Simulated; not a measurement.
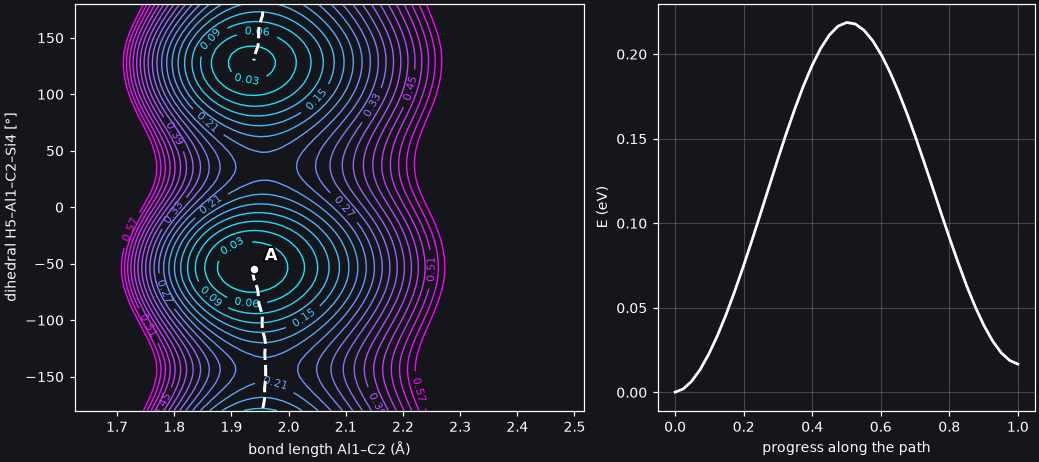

CH5AlOSi, SMILES [AlH2][CH]1O[SiH2]1. 
- Coordinates scanned: (1) bond length Al1–C2; (2) dihedral H5–Al1–C2–Si4.
- Nothing is relaxed (all other coordinates rigid).
- The scan uses a 9 × 9 grid.
- Points are written as (first, second).
- Energies are in eV, from the relaxed molecule at the same level.
- Level of theory: RKS PBE0-D4/def2-TZVP.

The picture shows contour lines labelled in eV (none above 0.57), a line along the lowest path, the energy along the path at the right, the start A. Between grid points the surface is interpolated.

**Describe the path and its barrier.**

The easiest path leads from the well at about (1.94 Å, −55°) to the well at about (1.94 Å, 130°), about 0.017 eV higher (on a rigid scan; wells that are mirror images or exchange like atoms can differ by this much). Its highest point lies about 0.22 eV above the bottom of the first well on the interpolated surface, at (1.960 Å, −140°). The start is the relaxed structure and all else is held, so a fully relaxed path at this level can only be lower.

Cost: the run behind this (9 atoms in its input) took 12 min on one thread of Arm Neoverse V1. Launch command: `dft run input.yaml --threads 1 --pin off --max-ram 2560MiB --backend cpu --events-out ev --progress --plain --runs-dir out`. The host was shared, and the program was a development build.
